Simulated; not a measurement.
# BF$_{2}$H···CH$_{4}$O: what the fields show

| atom | x (Å) | y (Å) | z (Å) |
| --- | --- | --- | --- |
| B | -0.6850 | -0.0632 | -1.2160 |
| H | -0.2552 | 0.3069 | -2.2802 |
| F | -1.7402 | 0.6078 | -0.6904 |
| F | -0.7369 | -1.4150 | -1.0233 |
| H | 1.3946 | 0.0144 | -0.5027 |
| O | 0.5832 | 0.4135 | -0.1688 |
| C | 0.4025 | 0.0829 | 1.2206 |
| H | -0.5202 | 0.5681 | 1.5258 |
| H | 1.2426 | 0.4806 | 1.7883 |
| H | 0.3147 | -0.9962 | 1.3468 |

The reactant side of a reaction path; geometry: PBE0-D4/def2-TZVP.

Method: RKS PBE0-D4/def2-TZVPP.

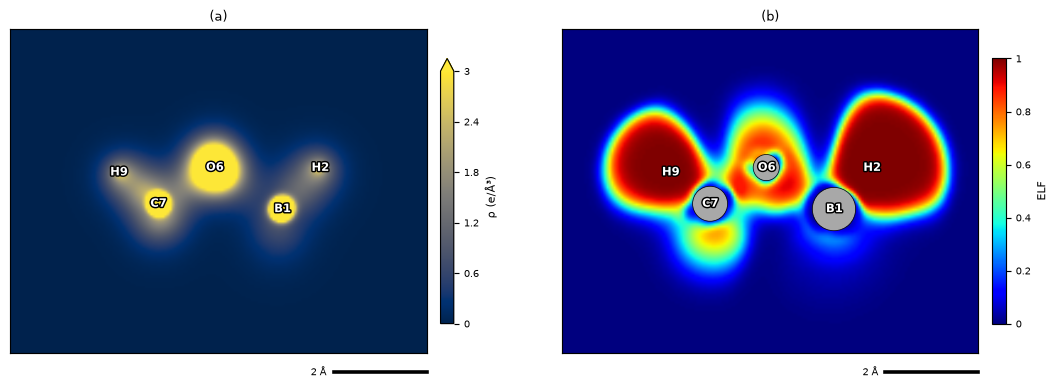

Figure 1. (a) total electron density; (b) electron localisation function on the plane of atoms O6, C7 and H9. Grey discs cover the atomic cores in the ELF map.

Read the bonding off the picture.

Answer.
- Atoms in the plane: B, H, O and C.
- B1···O6 (1.71 Å): the density falls to about 0.56 e/Å³ on the way; the ELF peaks at about 0.90 between the atoms.
- C–O (1.44 Å): ρ is about 1.9 e/Å³ halfway, with its minimum of 1.6 e/Å³ about 0.5 Å from C; the ELF peaks at about 0.90 between the atoms: a polar covalent bond.
- C–H (1.09 Å): ρ at the midpoint is about 2.1 e/Å³; the ELF climbs to about 1 towards the hydrogen, as it does in any bond to H: a covalent bond by its length.
- B–H (1.21 Å): ρ is about 1.3 e/Å³ halfway; the ELF climbs to about 1 towards the hydrogen; a covalent bond by its length.

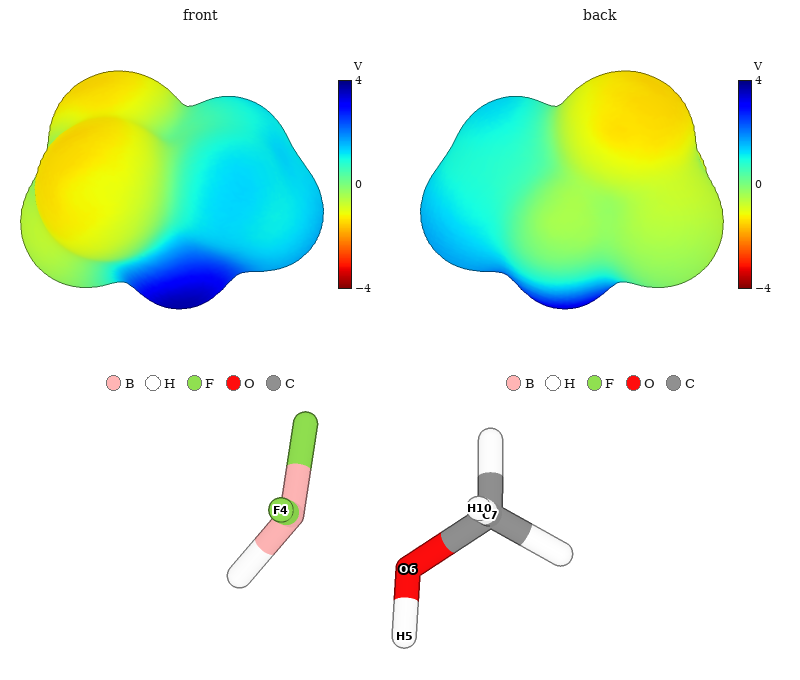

Figure 2. The electrostatic potential painted on the density surface at 0.002 e/bohr³, seen from the front and from behind; the colour scale runs from red (negative) to blue (positive). The bare structure is drawn below in the same view.

Where is the surface potential most negative and most positive?

Answer. The most negative region (about −1.4 V) lies over F3 and F4, the most positive (about +3.6 V) over H5.

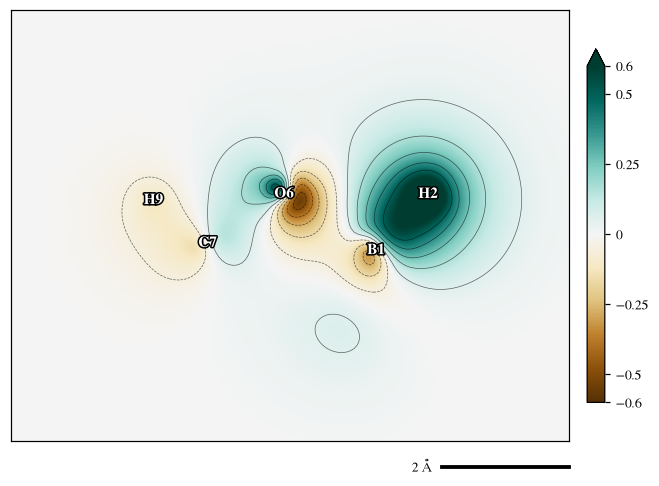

Figure 3. The HOMO on the plane of atoms O6, C7 and H9 (values in Å⁻³ᐟ²; the overall sign is arbitrary).

What is the character of this orbital?

Answer. By Hirshfeld shares it lies mainly on H2 (about 35 %), B1 (about 25 %), F4 (about 15 %), F3 (about 15 %) and O6 (about 5 %). Its energy is −8.93 eV.

The PBE0-D4/def2-TZVPP run behind this (10 atoms in its input) took 4.2 s on 4 threads of Intel Xeon at 2.5 GHz. Launch command: `dft run in.yaml --threads 4 --pin off --events-out ev --progress --plain --max-ram 9574MiB`. The host was shared, and the program was a development build.
